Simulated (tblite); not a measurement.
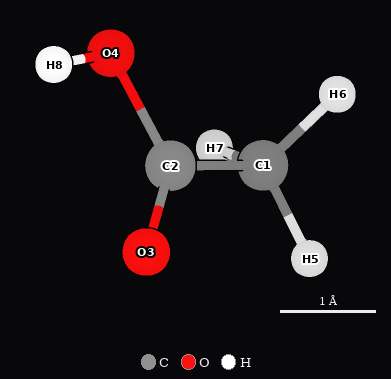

The structure as given in the input (ball-and-stick view, seen at a tilt; atoms are numbered from 1 in the order of the input).

## Run report: C₂H₄O₂, geometry relaxation

The run: geometry relaxation of C₂H₄O₂ (acetic acid), SMILES CC(=O)O. Method and program: GFN2-xTB geometry optimisation, gas phase (tblite 0.8.0).

Input file:
```
{"job": {"xc": "GFN2-xTB", "basis": "xTB", "kind": "relax"}, "charge": 0, "multiplicity": 1}
C     -0.948700    -0.084400    -0.080100
C      0.480900     0.299300    -0.023900
O      0.964600     1.401300    -0.191100
O      1.276400    -0.746400     0.269000
H     -1.552800     0.803000    -0.311000
H     -1.288100    -0.470100     0.886500
H     -1.110200    -0.823800    -0.867200
H      2.187000    -0.369600     0.293200
```

The first line tells a small driver script what to run in tblite; the rest is the geometry in Å.

Run on 1 CPU thread, shared host.

Command:
```bash
OMP_NUM_THREADS=1 python <driver script> task.json out
```

Output:
```
step      E/eV     max force
  0    -393.41936    1.138
  1    -393.43938    1.334
  2    -393.45229    0.418
  3    -393.45798    0.283
  4    -393.46677    0.233
  5    -393.46980    0.177
  6    -393.47125    0.114
  7    -393.47265    0.101
  8    -393.47361    0.087
  9    -393.47407    0.052
 10    -393.47426    0.039
 11    -393.47426    0.039
 12    -393.47434    0.036
 13    -393.47463    0.087
 14    -393.47471    0.073
 15    -393.47480    0.058
 16    -393.47497    0.021
 17    -393.47499    0.021
 18    -393.47504    0.014
 19    -393.47505    0.013
 20    -393.47507    0.009
 21    -393.47507    0.007
 22    -393.47507    0.007
 23    -393.47508    0.003
```

Trajectory as extended XYZ (Å, eV, eV/Å), 12 frames, from step=0 to step=23:
```
8
Properties=species:S:1:pos:R:3:forces:R:3 step=0 energy=-393.41936
C    -0.9487   -0.0844   -0.0801   -0.9020   0.4990  -0.1470
C     0.4809    0.2993   -0.0239    0.9470   0.6240   0.0980
O     0.9646    1.4013   -0.1911   -0.6820  -0.8420   0.0630
O     1.2764   -0.7464    0.2690    0.5310   0.6280  -0.0840
H    -1.5528    0.8030   -0.3110    0.1720  -0.2090   0.0170
H    -1.2881   -0.4701    0.8865    0.2220  -0.1190  -0.2670
H    -1.1102   -0.8238   -0.8672    0.0770  -0.0270   0.2620
H     2.1870   -0.3696    0.2932   -0.3640  -0.5540   0.0570
8
Properties=species:S:1:pos:R:3:forces:R:3 step=2 energy=-393.45229
C    -0.9640   -0.0747   -0.0828    0.1570  -0.0320   0.0110
C     0.4915    0.2992   -0.0197   -0.0980   0.3220  -0.0140
O     0.9547    1.3979   -0.1922   -0.2870  -0.0820  -0.0240
O     1.2854   -0.7344    0.2673   -0.1270  -0.1250   0.0150
H    -1.5508    0.8009   -0.3114   -0.1200   0.2190  -0.0850
H    -1.2828   -0.4732    0.8799    0.0910  -0.0990  -0.1220
H    -1.1084   -0.8243   -0.8605    0.0140  -0.0190   0.1590
H     2.1834   -0.3822    0.2949    0.3710  -0.1830   0.0610
8
Properties=species:S:1:pos:R:3:forces:R:3 step=4 energy=-393.46677
C    -0.9619   -0.0696   -0.0838   -0.0970   0.1000  -0.0170
C     0.4856    0.3054   -0.0171    0.1410   0.0750  -0.0370
O     0.9382    1.4040   -0.1960   -0.1010   0.0740  -0.0070
O     1.2850   -0.7336    0.2674    0.0860   0.1260   0.0120
H    -1.5560    0.8113   -0.3163    0.0390  -0.0470   0.0010
H    -1.2753   -0.4808    0.8709    0.0080  -0.0580   0.0390
H    -1.1067   -0.8263   -0.8489    0.0090  -0.0520  -0.0100
H     2.2002   -0.4010    0.2993   -0.0840  -0.2170   0.0190
8
Properties=species:S:1:pos:R:3:forces:R:3 step=6 energy=-393.47125
C    -0.9639   -0.0644   -0.0847    0.0190  -0.0530   0.0140
C     0.4868    0.3109   -0.0172    0.0260   0.0440  -0.0500
O     0.9255    1.4132   -0.1988    0.0340   0.1090  -0.0010
O     1.2865   -0.7281    0.2679   -0.0530   0.0520   0.0080
H    -1.5577    0.8156   -0.3191    0.0350  -0.0700   0.0210
H    -1.2706   -0.4873    0.8672   -0.0230   0.0130   0.0650
H    -1.1053   -0.8293   -0.8427    0.0040  -0.0080  -0.0600
H     2.2077   -0.4211    0.3028   -0.0420  -0.0870   0.0030
8
Properties=species:S:1:pos:R:3:forces:R:3 step=8 energy=-393.47361
C    -0.9627   -0.0661   -0.0841    0.0550  -0.0540   0.0060
C     0.4891    0.3188   -0.0210   -0.0630   0.0380   0.0140
O     0.9214    1.4244   -0.2001    0.0370   0.0060  -0.0070
O     1.2828   -0.7222    0.2688   -0.0860  -0.0110  -0.0110
H    -1.5561    0.8125   -0.3189   -0.0090  -0.0450   0.0170
H    -1.2698   -0.4893    0.8701    0.0210   0.0430  -0.0060
H    -1.1042   -0.8312   -0.8441    0.0210   0.0250  -0.0130
H     2.2086   -0.4374    0.3047    0.0240  -0.0030   0.0000
8
Properties=species:S:1:pos:R:3:forces:R:3 step=10 energy=-393.47426
C    -0.9607   -0.0686   -0.0837   -0.0010   0.0180  -0.0070
C     0.4882    0.3226   -0.0217   -0.0070   0.0050   0.0240
O     0.9228    1.4273   -0.2005    0.0040  -0.0150  -0.0060
O     1.2788   -0.7205    0.2686   -0.0100  -0.0100  -0.0050
H    -1.5558    0.8084   -0.3176   -0.0350  -0.0140   0.0030
H    -1.2690   -0.4875    0.8717    0.0350   0.0140  -0.0110
H    -1.1028   -0.8308   -0.8462    0.0320   0.0060   0.0050
H     2.2075   -0.4415    0.3049   -0.0180  -0.0040  -0.0020
8
Properties=species:S:1:pos:R:3:forces:R:3 step=12 energy=-393.47434
C    -0.9607   -0.0683   -0.0838    0.0010   0.0130  -0.0050
C     0.4881    0.3226   -0.0213   -0.0080  -0.0020   0.0160
O     0.9228    1.4271   -0.2006    0.0090  -0.0030  -0.0050
O     1.2787   -0.7206    0.2686   -0.0140  -0.0100  -0.0030
H    -1.5563    0.8082   -0.3176   -0.0350  -0.0100   0.0020
H    -1.2685   -0.4873    0.8715    0.0310   0.0110  -0.0060
H    -1.1023   -0.8307   -0.8462    0.0310   0.0050   0.0030
H     2.2072   -0.4416    0.3049   -0.0150  -0.0040  -0.0020
8
Properties=species:S:1:pos:R:3:forces:R:3 step=14 energy=-393.47471
C    -0.9606   -0.0661   -0.0846   -0.0010  -0.0030   0.0070
C     0.4873    0.3234   -0.0192   -0.0120  -0.0340  -0.0330
O     0.9241    1.4258   -0.2011    0.0400   0.0610   0.0050
O     1.2764   -0.7222    0.2681   -0.0140   0.0090   0.0090
H    -1.5620    0.8065   -0.3173   -0.0120  -0.0030  -0.0040
H    -1.2636   -0.4857    0.8707   -0.0040  -0.0120   0.0270
H    -1.0972   -0.8299   -0.8458    0.0140  -0.0040  -0.0090
H     2.2047   -0.4424    0.3046   -0.0110  -0.0140  -0.0010
8
Properties=species:S:1:pos:R:3:forces:R:3 step=16 energy=-393.47497
C    -0.9610   -0.0652   -0.0844    0.0040  -0.0040   0.0010
C     0.4873    0.3248   -0.0214   -0.0060   0.0180   0.0080
O     0.9274    1.4271   -0.2005    0.0070   0.0040  -0.0040
O     1.2732   -0.7224    0.2687   -0.0060   0.0150  -0.0060
H    -1.5670    0.8049   -0.3175    0.0080  -0.0150   0.0020
H    -1.2605   -0.4857    0.8726    0.0010  -0.0020  -0.0080
H    -1.0924   -0.8298   -0.8463   -0.0050   0.0000   0.0060
H     2.2019   -0.4443    0.3042   -0.0030  -0.0160   0.0030
8
Properties=species:S:1:pos:R:3:forces:R:3 step=18 energy=-393.47504
C    -0.9607   -0.0650   -0.0843    0.0050   0.0020   0.0000
C     0.4870    0.3268   -0.0215    0.0080   0.0090   0.0080
O     0.9292    1.4281   -0.2007   -0.0100   0.0070  -0.0050
O     1.2714   -0.7215    0.2684   -0.0010  -0.0040  -0.0010
H    -1.5683    0.8032   -0.3174   -0.0020   0.0020  -0.0010
H    -1.2593   -0.4860    0.8727    0.0000  -0.0040  -0.0040
H    -1.0910   -0.8297   -0.8460   -0.0040  -0.0040   0.0030
H     2.2008   -0.4463    0.3043    0.0020  -0.0090   0.0020
8
Properties=species:S:1:pos:R:3:forces:R:3 step=20 energy=-393.47507
C    -0.9603   -0.0649   -0.0843   -0.0010   0.0030  -0.0010
C     0.4872    0.3277   -0.0211    0.0020  -0.0030  -0.0040
O     0.9291    1.4290   -0.2010   -0.0070   0.0050   0.0000
O     1.2709   -0.7212    0.2682    0.0020  -0.0010   0.0020
H    -1.5684    0.8028   -0.3175   -0.0040   0.0050  -0.0010
H    -1.2592   -0.4864    0.8724    0.0010  -0.0020   0.0000
H    -1.0911   -0.8300   -0.8457    0.0030  -0.0010   0.0020
H     2.2007   -0.4476    0.3045    0.0040  -0.0060   0.0010
8
Properties=species:S:1:pos:R:3:forces:R:3 step=23 energy=-393.47508
C    -0.9603   -0.0646   -0.0843   -0.0020  -0.0010   0.0000
C     0.4874    0.3280   -0.0213   -0.0030   0.0000  -0.0010
O     0.9285    1.4296   -0.2012   -0.0010  -0.0020   0.0010
O     1.2709   -0.7211    0.2683    0.0000   0.0030   0.0000
H    -1.5688    0.8030   -0.3176    0.0010  -0.0010   0.0010
H    -1.2589   -0.4867    0.8722    0.0010   0.0020   0.0000
H    -1.0908   -0.8301   -0.8454    0.0020   0.0010  -0.0010
H     2.2010   -0.4487    0.3047    0.0020  -0.0020   0.0000
```

Summary:

```json
{"quantity": "outcome", "value": "converged"}
{"quantity": "total energy", "value": "−393.4751 eV"}
{"quantity": "peak memory", "value": "0.18 GiB"}
```

Run time: the GFN2-xTB geometry optimisation behind this (8 atoms in its input) took 0.11 s on one thread of Arm Neoverse V1. The machine was shared with other jobs.
